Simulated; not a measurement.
**GaS/GaS (GaSe type multilayer): converging the G0W0 gap**

How do accuracy and time trade against each other in G0W0 on GaS/GaS (GaSe type multilayer)?

Calculated with an electronic-structure code; G0W0 on PBE, plane waves, PAW; PAW set soft_1.

## 1. The starting structure

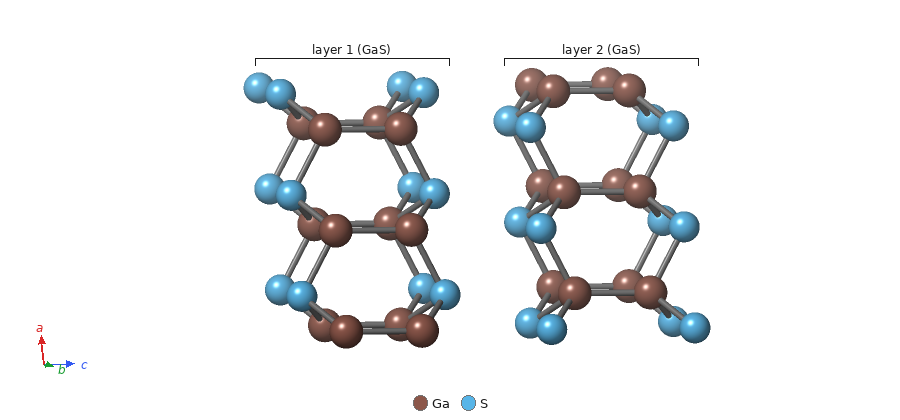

The cell as given, from the side, with the c axis across the page (gallium brown, sulfur blue). 3×2×1 cells are drawn.

The cell holds 8 atoms: 4 Ga and 4 S. Its edges and angles: a = 3.593 Å, b = 3.593 Å, c = 47.900 Å, α = 90.0°, β = 90.0°, γ = 120.0°. Regions: layer 1 (GaS), 4 atoms (2 Ga and 2 S); layer 2 (GaS), 4 atoms (2 Ga and 2 S). Vacuum lies along c.

The structure was relaxed with PBE-D3(BJ). The runs that relaxed it are not among those shown. The Coulomb interaction is cut off across the vacuum.

## 2. 284 empty bands, screening to 38 eV

Now the one-shot GW correction: screening in the RPA, then the self-energy of the levels asked for. This step takes PAW set soft_1 files.

The input, input.yaml:

```yaml
crystal:
  lattice:
    - [3.592628867, 0.0, 0.0]
    - [-1.7963144335, 3.1113078652, 0.0]
    - [0.0, 0.0, 47.9]
  atoms:
    - { symbol: Ga, position: [0.3333333333, 0.6666666667, 0.444875124] }
    - { symbol: Ga, position: [0.3333333333, 0.6666666667, 0.393736938] }
    - { symbol: S, position: [0.6666666667, 0.3333333333, 0.467582251] }
    - { symbol: S, position: [0.6666666667, 0.3333333333, 0.3709468182] }
    - { symbol: Ga, position: [0.6666666667, 0.3333333333, 0.606263062] }
    - { symbol: Ga, position: [0.6666666667, 0.3333333333, 0.555124876] }
    - { symbol: S, position: [0.3333333333, 0.6666666667, 0.6290531818] }
    - { symbol: S, position: [0.3333333333, 0.6666666667, 0.532417749] }
  periodic: [true, true, false]
kpoints:
  mp_grid: { grid: [6, 6, 1] }
hamiltonian:
  xc: pbe
  pseudopotentials: { kind: paw, paw: { folder: soft_1 } }
scf:
  occupations: { method: fixed }
gw:
  n_empty_bands: 284
  ecut_chi: 38
  qp_bands: [v2, c2]
  qp_kpoints: band_edges
  screening: { model: contour_deformation }
```

Started as:

```bash
> dft run input.yaml --threads 3 --pin off --max-ram 92160MiB --backend cuda --events-out ev --progress --plain --runs-dir out --devices 1 --max-vram 13GiB
```

Numbers of over 12 decimals in the logs are rounded to 6 here.

What it wrote:

```text
GPUs: using 1 of 1 available (devices: 1).
Engine: dft, x86_64-unknown-linux-gnu
Pseudopotentials: kind: paw
Pseudopotential: Ga, paw, valence charge 13, recommended cutoff 420 eV (normal), soft_1/Ga.paw
Pseudopotential: S, paw, valence charge 6, recommended cutoff 420 eV (normal), soft_1/S.paw
Functional definition: PBE
  parameter kappa = 0.804
  parameter beta = 0.066725
  exchange = pbe_x(kappa = kappa, mu = beta*pi^2/3)
  correlation = pbe_c(beta = beta)
device memory: the entry about to start is reckoned to put 4.6 GiB on a device that reports 44.9 GiB free (of which the cap on the GPU budget leaves the run 13.0 GiB)
GPU FFT provider: cuFFT
GPU libraries: cuBLAS 13.8.2, cuFFT 12.4.0, cuSOLVER 12.3.4
Crystal: 8 atoms, lattice volume = 535.415 Å³
Basis set: ecut = 420 eV, 10265 PW (Γ)
Bands: 46, of which v1, the nominal top of the filled ones, is band 38 counted from 1 (37 counted from 0)
Symmetry: 12 space group operations
Space group: P-3m1 (ITA 164), of the structure as read, at distance tolerance 8.1e-5 Å
k-points: 7 of 36
Non-local potential: Ga, projectors of the file, l = 0: 2, l = 1: 2, l = 2: 3, l = 3: 1
Non-local potential: S, projectors of the file, l = 0: 2, l = 1: 2, l = 2: 1
PAW form: soft (Blöchl's): semilocal exchange-correlation on the pseudo side does not see the compensation charge
PAW one-centre angular grid: Ga, 590 points (default); XC on 64 Gauss nodes
PAW one-centre angular grid: S, 110 points (default); XC on 64 Gauss nodes
Initial density: superposition of atomic densities (neutral atoms: chi_scale 0, normalization atom)
Initial wavefunctions: pseudopotential atomic-orbital guess
GPU buffer pool allocated for 202500 grid points (all kernels)
GPU transforms: local potential and band sums: pruned to the plane-wave sphere, on 25×25×324
Functional: x = pbe(κ = 0.804, μ = 0.219515), c = pbe(β = 0.066725)
SCF iter   1: F=—  HF=-18746.400884 eV  |F-HF|=—  |Δ(HF+E_count)|=         —  Δρ=2.49e-2  dr2=3.77e0  ethr=3.10e-3  ⟨swp⟩=6.9  Hψ=1454  notcnv=0  defer=38
preconditioner: auto → Resta (q_TF=auto, 1.971 Å⁻¹)  ε∞=2.0  [insulator: Δε(μ)=2.366 eV  Ē_g=13.838 eV  n_scr=30 (ndim 8)  ℏωp=14.0 eV  f_vac=0.665  ε∞_Penn≈2.0  vacuum switching on, ρ_ref=1.4e-2 e/Å³]
SCF iter   2: F=—  HF=-18745.593364 eV  |F-HF|=—  |Δ(HF+E_count)|=   8.08e-1  Δρ=1.31e-2  dr2=7.40e-1  ethr=3.10e-3  ⟨swp⟩=4.4  Hψ=791  notcnv=0  defer=40
SCF iter   3: F=—  HF=-18745.542191 eV  |F-HF|=—  |Δ(HF+E_count)|=   5.12e-2  Δρ=5.75e-3  dr2=1.68e-1  ethr=9.74e-4  ⟨swp⟩=4.0  Hψ=614  notcnv=0  defer=42
SCF iter   4: F=—  HF=-18745.531371 eV  |F-HF|=—  |Δ(HF+E_count)|=   1.08e-2  Δρ=1.55e-3  dr2=8.89e-3  ethr=2.21e-4  ⟨swp⟩=4.0  Hψ=764  notcnv=0  defer=42
SCF iter   5: F=—  HF=-18745.532197 eV  |F-HF|=—  |Δ(HF+E_count)|=   8.26e-4  Δρ=3.29e-4  dr2=1.03e-3  ethr=1.17e-5  ⟨swp⟩=3.1  Hψ=707  notcnv=0  defer=42
SCF iter   6: F=—  HF=-18745.532015 eV  |F-HF|=—  |Δ(HF+E_count)|=   1.82e-4  Δρ=1.67e-4  dr2=4.46e-4  ethr=1.35e-6  ⟨swp⟩=3.0  Hψ=746  notcnv=0  defer=42
SCF iter   7: F=—  HF=-18745.532067 eV  |F-HF|=—  |Δ(HF+E_count)|=   5.16e-5  Δρ=8.62e-5  dr2=1.15e-4  ethr=5.87e-7  ⟨swp⟩=3.0  Hψ=529  notcnv=0  defer=41
SCF iter   8: F=—  HF=-18745.532077 eV  |F-HF|=—  |Δ(HF+E_count)|=   9.95e-6  Δρ=3.57e-5  dr2=1.68e-5  ethr=1.52e-7  ⟨swp⟩=2.7  Hψ=537  notcnv=0  defer=40
SCF iter   9: F=—  HF=-18745.532082 eV  |F-HF|=—  |Δ(HF+E_count)|=   4.87e-6  Δρ=8.19e-6  dr2=5.82e-7  ethr=2.21e-8  ⟨swp⟩=2.9  Hψ=627  notcnv=0  defer=40
SCF iter  10: F=-18745.532082 eV  HF=-18745.532082 eV  |F-HF|=1.25e-8  |Δ(HF+E_count)|=   2.61e-7  Δρ=1.41e-6  dr2=2.21e-8  ethr=1.32e-10  ⟨swp⟩=20.6  Hψ=1920  notcnv=0
SCF 1 converged in 10 iterations: F = -18745.532082 eV  dr2 = 2.21e-8
  greatest PAW one-centre occupation: 0.995 electrons in one spin orbital (limit 2), on the Ga atom at site 4 (counted from 0), in its partial waves of l = 2
device memory: the entry about to start is reckoned to put 5.6 GiB (of the 5.7 GiB reckoned in all, the device holds 0.1 GiB already) on a device that reports 42.2 GiB free (of which the cap on the GPU budget leaves the run 12.9 GiB)
NSCF: frozen V_eff on 7 k-points
the band table was solved once the SCF had ended and its energy, with any forces and stress, was formed, with the checks that follow a solve (1739 applications of the Hamiltonian). They found nothing against the state; the energy, forces and stress were not computed again (output.eigenvalues in the input reference)
device memory: the entry about to start is reckoned to put 5.5 GiB on a device that reports 42.3 GiB free (of which the cap on the GPU budget leaves the run 13.0 GiB)
NSCF: frozen V_eff on 7 k-points
G₀W₀ screening: q 1/7
[... further progress lines ...]
SCF converged after 10 iterations
Free energy (F): -18745.532082 eV
Harris-Foulkes:  -18745.532082 eV  (|F-HF|=1.25e-8)
Internal energy: -18745.532082 eV  (E = F + TS)
E sigma→0 (E₀):  -18745.532082 eV
Fermi energy:    -5.975641 eV
--- Per-component energies (eV) ---
  E_band       = -1219.069041
  E_kinetic    = 867.849109
  E_local      = -339622.488763  (includes V_loc(G=0)·N_el)
  E_nonlocal   = -233.489233
  E_hartree    = 169994.423188
  E_xc         = -607.604083
  E_vxc        = -552.841417  (∫ρ·V_xc dr)
  E_paw        = -10400.406234  (= ΣΔE_a)
  E_vpaw       = -1666.976365  (= ΣTr[D̂ρ^β])
  E_aug_tail   = -0.000848  (compensation charges beyond the density's cutoff)
  E_ewald      = 161256.184782
  E_smearing   = -0.000000  (= −TS)
  E_closure    = 0.000000  (closes the sum)
  Σ components = -18745.532082   (vs F -18745.532082, Δ=0.00e0)
--- Band table (eV; the first three rows and the last of 7) ---
  k-point 0: bands = [... 34 lower, -6.9812, -6.9812, -6.6792, -5.9756, -3.7799, -3.4101, -2.6731, -2.5626, ... 4 higher]
  k-point 1: bands = [... 34 lower, -7.3745, -7.3231, -6.4376, -6.0028, -2.7709, -2.6496, -2.4260, -2.2780, ... 4 higher]
  k-point 2: bands = [... 34 lower, -7.9604, -7.8934, -6.7342, -6.6838, -3.6347, -3.3630, -3.1513, -2.9552, ... 4 higher]
  k-point 6: bands = [... 34 lower, -7.9200, -7.9200, -7.5324, -7.5324, -3.6711, -3.4074, -2.3834, -2.3834, ... 4 higher]
  ° read free of the cell's end (the report's vacuum.weakly_bound_levels)
--- G₀W₀: contour deformation, 6 samples at zero and on the imaginary axis and 2 off it, 36 q-points, 284 empty bands' worth ---
  eigenvalues of the whole cell's RPA ε∞ on this k-mesh (on a slab, of 1 + 4πα/V) = 1.2579, 2.9287, 2.9287; static W/v taken at q = 0 is 0.474518
  gw.qp_kpoints: band_edges: 7 of 7 stored k-points solved, in 2 passes; an edge of the gap read off the rows below is read off those points alone
    ik  band        ε_KS         Σx   Σc(E_QP)       V_xc       Z   E_QP_lin       E_QP  E_QP is
     0    37     -6.6792   -16.3316     1.9506   -13.9073  0.7633    -7.1568    -7.1529  root
     0    38     -5.9756   -16.8254     1.7729   -14.7570  0.7700    -6.2723    -6.2712  root
     0    39     -3.7799   -10.2725    -3.2352   -14.5124  0.7924    -2.7615    -2.7752  root
     0    40     -3.4101   -10.4510    -3.2911   -14.8318  0.7872    -2.3026    -2.3205  root
     1    37     -6.4376   -16.5751     1.9427   -14.2183  0.7662    -6.8543    -6.8516  root
     1    38     -6.0028   -17.1177     1.8804   -14.9332  0.7691    -6.3083    -6.3070  root
     1    39     -2.7709   -10.6177    -3.4127   -15.2038  0.7802    -1.5736    -1.5975  root
     1    40     -2.6496   -10.4178    -3.4600   -15.0704  0.7792    -1.4312    -1.4569  root
     2    37     -6.7342   -16.6506     1.9734   -14.2952  0.7647    -7.1185    -7.1161  root
     2    38     -6.6838   -16.7473     1.9680   -14.3998  0.7653    -7.0656    -7.0633  root
     2    39     -3.6347    -7.6107    -3.2794   -11.5266  0.7938    -2.9926    -2.9983  root
     2    40     -3.3630    -7.9485    -3.3024   -11.9548  0.7892    -2.6515    -2.6590  root
     3    37     -7.6073   -15.9460     2.0948   -13.3550  0.7570    -8.1087    -8.1035  root
     3    38     -7.3457   -16.1116     2.0004   -13.6616  0.7623    -7.7990    -7.7953  root
     3    39     -3.8676    -8.2063    -3.1405   -11.9198  0.7920    -3.2901    -3.2945  root
     3    40     -3.7099    -8.9283    -3.1989   -13.0119  0.7917    -2.8145    -2.8253  root
     4    37     -6.4655   -16.8362     1.9531   -14.5131  0.7666    -6.8376    -6.8355  root
     4    38     -6.3731   -17.0553     1.9712   -14.7444  0.7665    -6.7145    -6.7128  root
     4    39     -2.5796    -8.1099    -3.4264   -12.2988  0.7824    -1.8067    -1.8171  root
     4    40     -2.4581    -8.4550    -3.4544   -12.7294  0.7794    -1.6252    -1.6382  root
     5    37     -7.3076   -16.2913     2.0697   -13.7722  0.7605    -7.7608    -7.7571  root
     5    38     -7.0789   -16.4704     1.9946   -14.0705  0.7645    -7.4870    -7.4842  root
     5    39     -3.2083    -8.2326    -3.2049   -12.0395  0.7852    -2.6008    -2.6063  root
     5    40     -3.1437    -8.2580    -3.2109   -12.0841  0.7843    -2.5227    -2.5285  root
     6    37     -7.5324   -16.4076     2.1180   -13.8615  0.7620    -7.9637    -7.9604  root
     6    38     -7.5324   -16.4076     2.1180   -13.8615  0.7620    -7.9637    -7.9604  root
     6    39     -3.6711    -7.1624    -3.1549   -10.8056  0.7914    -3.1796    -3.1828  root
     6    40     -3.4074    -7.5334    -3.2067   -11.2721  0.7871    -2.8711    -2.8753  root
```

The job ended after 29 s (1 × NVIDIA H100 80GB HBM3 (shared by 6 runs) with 3 threads of AMD EPYC 7R13 (Zen 3), shared host; peak memory 1.7 GiB; 40 s of CPU time).

This step gave:

* bands summed: 322
* plane waves in the screening matrix: 271
* q-points in the mesh: 36
* G0W0 gap on the mesh: 2.977 eV
* k of the valence top: 0, 0, 0
* k of the conduction bottom: 0, -0.5, 0
* starting gap on the mesh: 2.108 eV
* Z at the valence top: 0.7700
* Z at the conduction bottom: 0.7920
* least direct G0W0 gap on the computed points: 3.496 eV

The gap on the mesh goes from 2.11 eV to 2.98 eV, a correction of +0.87 eV. Between the two edge states, bare exchange in place of the xc potential would open the gap by 5.78 eV, and correlation takes back 4.91 eV.

## 3. 712 empty bands, screening to 70 eV

Bands and screening cutoff are moved together, since each hides the error of the other.

Changes to input.yaml since step 2:

```diff
@@ -22,5 +22,6 @@
   occupations: { method: fixed }
+  convergence: { dr2_threshold: 1.0e-10 }
 gw:
-  n_empty_bands: 284
-  ecut_chi: 38
+  n_empty_bands: 712
+  ecut_chi: 70.0
   qp_bands: [v2, c2]
```

What it wrote:

```text
GPUs: using 1 of 1 available (devices: 1).
[...]
GPU FFT provider: cuFFT
GPU libraries: cuBLAS 13.8.2, cuFFT 12.4.0, cuSOLVER 12.3.4
Crystal: 8 atoms, lattice volume = 535.415 Å³
Basis set: ecut = 420 eV, 10265 PW (Γ)
Bands: 46, of which v1, the nominal top of the filled ones, is band 38 counted from 1 (37 counted from 0)
[... 1 set-up line as in the run before ...]
[...]
k-points: 7 of 36
[...]
GPU buffer pool allocated for 202500 grid points (all kernels)
[...]
SCF iter   1: F=—  HF=-18746.400884 eV  |F-HF|=—  |Δ(HF+E_count)|=         —  Δρ=2.49e-2  dr2=3.77e0  ethr=3.10e-3  ⟨swp⟩=6.9  Hψ=1454  notcnv=0  defer=38
[...]
SCF iter  13: F=-18745.532082 eV  HF=-18745.532082 eV  |F-HF|=3.64e-11  |Δ(HF+E_count)|=  3.46e-10  Δρ=7.31e-8  dr2=5.39e-11  ethr=1.00e-12  ⟨swp⟩=20.4  Hψ=1910  notcnv=0
SCF 1 converged in 13 iterations: F = -18745.532082 eV  dr2 = 5.39e-11
[...]
NSCF: frozen V_eff on 7 k-points
[...]
G₀W₀ screening: q 1/7
[... further progress lines ...]
SCF converged after 13 iterations
Free energy (F): -18745.532082 eV
[...]
Internal energy: -18745.532082 eV  (E = F + TS)
E sigma→0 (E₀):  -18745.532082 eV
Fermi energy:    -5.975696 eV
[...]
--- Band table (eV; the first three rows and the last of 7) ---
  k-point 0: bands = [... 34 lower, -6.9813, -6.9813, -6.6793, -5.9757, -3.7800, -3.4101, -2.6731, -2.5627, ... 4 higher]
  k-point 1: bands = [... 34 lower, -7.3746, -7.3232, -6.4376, -6.0029, -2.7709, -2.6497, -2.4260, -2.2781, ... 4 higher]
  k-point 2: bands = [... 34 lower, -7.9604, -7.8935, -6.7342, -6.6839, -3.6348, -3.3630, -3.1514, -2.9552, ... 4 higher]
  k-point 6: bands = [... 34 lower, -7.9201, -7.9201, -7.5324, -7.5324, -3.6711, -3.4074, -2.3835, -2.3835, ... 4 higher]
  ° read free of the cell's end (the report's vacuum.weakly_bound_levels)
[...]
bands read: the sum over 750 bands ends inside a degenerate multiplet in 1 slot, whose members it reads at an even weight; the widest, k=6: bands 750 to 751 (counted from 1) at 1/2 each
[...]
valence top: of the k-points left out ik 5 came nearest to being solved in a further pass, in band 38 (counted from 1, as in the quasiparticle table): it holds the edge there only if its correction is more favourable than any solved in that band by at least 1.103 eV; those differ by 0.139 eV
    conduction bottom: of the k-points left out ik 5 came nearest to being solved in a further pass, in band 39 (counted from 1, as in the quasiparticle table): it holds the edge there only if its correction is more favourable than any solved in that band by at least 0.596 eV; those differ by 0.519 eV
[...]
0    37     -6.6793   -16.3316     1.7112   -13.9073  0.7579    -7.4016    -7.3924  root
     0    38     -5.9757   -16.8254     1.4909   -14.7570  0.7636    -6.5578    -6.5531  root
     0    39     -3.7800   -10.2725    -3.4882   -14.5124  0.7867    -3.0211    -3.0283  root
     0    40     -3.4101   -10.4510    -3.5671   -14.8318  0.7811    -2.5873    -2.5965  root
     1    37     -6.4376   -16.5751     1.6719   -14.2183  0.7608    -7.1301    -7.1225  root
     1    38     -6.0029   -17.1177     1.5829   -14.9332  0.7627    -6.6096    -6.6045  root
     1    39     -2.7709   -10.6177    -3.7177   -15.2038  0.7745    -1.8906    -1.9026  root
     1    40     -2.6497   -10.4177    -3.7705   -15.0703  0.7736    -1.7545    -1.7675  root
[...]
6    37     -7.5324   -16.4076     1.8297   -13.8615  0.7581    -8.2583    -8.2488  root
     6    38     -7.5324   -16.4076     1.8297   -13.8615  0.7581    -8.2583    -8.2488  root
     6    39     -3.6711    -7.1624    -3.2940   -10.8055  0.7902    -3.3204    -3.3220  root
     6    40     -3.4074    -7.5334    -3.3528   -11.2721  0.7858    -3.0195    -3.0216  root
```

Run time: 55 s. Hardware: 1 × NVIDIA H100 80GB HBM3 (shared by 6 runs) with 3 threads; peak memory 3 GiB; 89 s of CPU time.

This step gave:

| Item | Value |
| --- | --- |
| bands summed | 750 |
| plane waves in the screening matrix | 755 |
| q-points in the mesh | 36 |
| G0W0 gap on the mesh | 3.098 eV |
| k of the valence top | 0, 0, 0 |
| k of the conduction bottom | 0, -0.5, 0 |
| starting gap on the mesh | 2.108 eV |
| Z at the valence top | 0.7636 |
| Z at the conduction bottom | 0.7895 |
| least direct G0W0 gap on the computed points | 3.525 eV |

Against the run with 6×6×1 mesh, 284 empty bands, screening to 38 eV, PAW set soft_1 files, the gap moves by +0.12 eV.

## 4. Side by side

Times are wall times on 1 × NVIDIA H100 80GB HBM3 (shared by 6 runs) with 3 threads of AMD EPYC 7R13 (Zen 3), shared host, good to a factor of about two.

```tsv
mesh	files	frequency	bands summed	cutoff (eV)	start (eV)	G0W0 (eV)	time	host memory (GiB)
6×6×1	PAW set soft_1	contour deformation	322	38	2.108	2.977	29 s	1.7
6×6×1	PAW set soft_1	contour deformation	750	70	2.108	3.098	55 s	3.0
```

The parts of the quasiparticle energy at the two band edges (eV; QP = start + Σx + Σc − Vxc):

```tsv
run	edge	start	Σx	Σc	Vxc	Z	QP
322 bands	valence top	-5.98	-16.83	1.77	-14.76	0.77	-6.27
322 bands	conduction bottom	-3.87	-8.21	-3.14	-11.92	0.79	-3.29
750 bands	valence top	-5.98	-16.83	1.49	-14.76	0.76	-6.55
750 bands	conduction bottom	-3.87	-8.21	-3.30	-11.92	0.79	-3.45
```

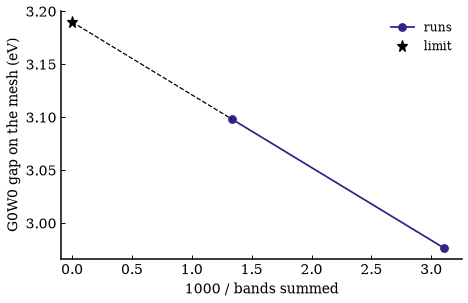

The gap against one over the number of bands; the dashed line carries the two highest rungs to the limit.

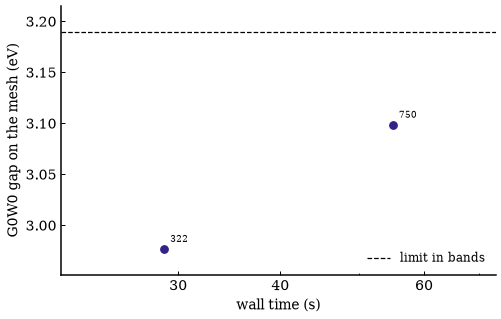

Result against wall time.

## 5. Summary of results

```
322 bands, 38 eV                    : 2.977 eV
750 bands, 70 eV                    : 3.098 eV
estimated limit in bands and cutoff : 3.19 eV
mesh and start                      : 6×6×1, PBE
```

A line in one over the bands through the two rungs gives 3.19 eV, +0.09 eV from the top rung; with two points alone it is an unchecked estimate. The rungs stand 0.21 eV (322 bands) and 0.09 eV (750 bands) from it. From 322 to 750 bands the gap moves by +0.12 eV. Σc changes by −0.28 eV at the valence top and −0.16 eV at the conduction bottom, so the levels themselves move more than the gap between them. The mesh in the plane is coarse for a sheet; gap and any exciton binding can still move on denser ones. The many-body steps are scalar-relativistic: spin-orbit coupling is not in them.

[Paths, hosts, dates, memory and timing lines, banners, echoed tables and standing remarks are left out of the program output.]

[Logs are printed without paths, hosts, clocks, repeated set-up lines and the standing remarks that a program may print on its own settings, such as how far it seeks lower states.]

[Runs of the session that timed out or met a known fault of the program may be left out.]

[Cells called generated may have been cut or substituted from an entry of the Crystallography Open Database or the Materials Project.]

[Hosts, paths, dates, database ids (printed as entryN), source tags and the programs' standing remarks are cut or masked in the printed files.]
